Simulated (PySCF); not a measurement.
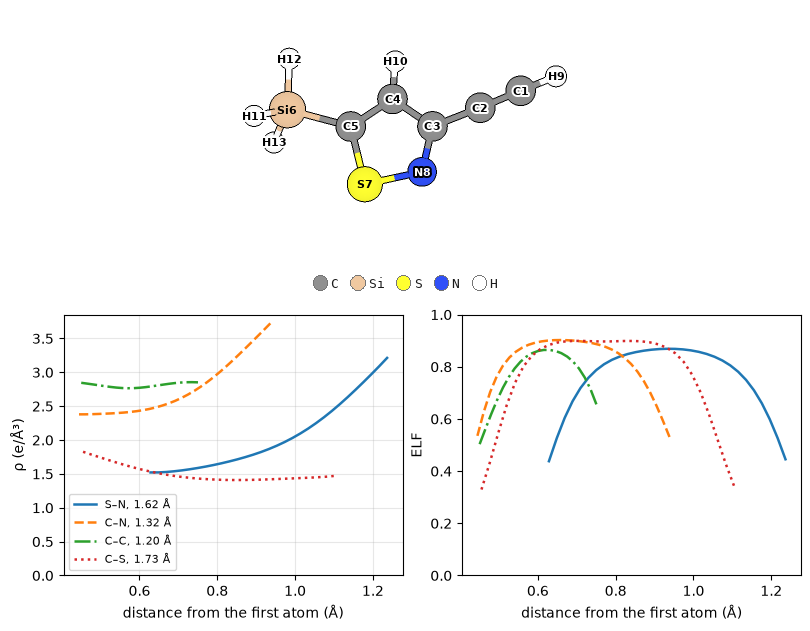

The picture shows: C$_{5}$H$_{5}$NSSi (SMILES C#Cc1cc([SiH3])sn1). Electron density and electron localisation function along straight lines between neighbouring atoms. The curves leave out the atomic cores. The structure is drawn too.

Geometry: GFN2-xTB.

Computed with KT2/pcSseg-1, SCF density, in a acetone solvent model, non-relativistic (PySCF).

```yaml
atoms:
  - { symbol: C, position_ang: [3.7377, 0.0073, 0.5812] }
  - { symbol: C, position_ang: [2.5437, 0.0702, 0.6901] }
  - { symbol: C, position_ang: [1.1383, 0.1455, 0.7818] }
  - { symbol: C, position_ang: [0.2716, 0.2285, -0.3389] }
  - { symbol: C, position_ang: [-1.0368, 0.2891, 0.0527] }
  - { symbol: Si, position_ang: [-2.5990, 0.4081, -0.9797] }
  - { symbol: S, position_ang: [-1.0743, 0.2372, 1.7847] }
  - { symbol: N, position_ang: [0.5358, 0.1425, 1.9531] }
  - { symbol: H, position_ang: [4.7816, -0.0481, 0.4944] }
  - { symbol: H, position_ang: [0.6084, 0.2415, -1.3593] }
  - { symbol: H, position_ang: [-3.2955, 1.6413, -0.6119] }
  - { symbol: H, position_ang: [-2.1854, 0.4270, -2.3815] }
  - { symbol: H, position_ang: [-3.4303, -0.7594, -0.6844] }
```

Q: Compare the contacts.

A: S–N (1.62 Å): ρ at the midpoint is about 1.7 e/Å³; the ELF peaks at about 0.85 between the atoms, as expected for localised, covalent bonding.
C–N (1.32 Å): ρ at the midpoint is about 2.5 e/Å³; the ELF peaks at about 0.90 between the atoms; localised, covalent bonding.
C–C (1.20 Å): ρ is about 2.8 e/Å³ halfway; the ELF peaks at about 0.85 between the atoms: a multiple bond.
C–S (1.73 Å): the density is about 1.4 e/Å³ at the midpoint; the ELF peaks at about 0.90 between the atoms, as expected for localised, covalent bonding.

The KT2/pcSseg-1 NMR shielding run behind this (13 atoms in its input) took 27 s on one thread of Arm Neoverse V1, with a peak memory of 0.72 GiB. The host was shared with other jobs.
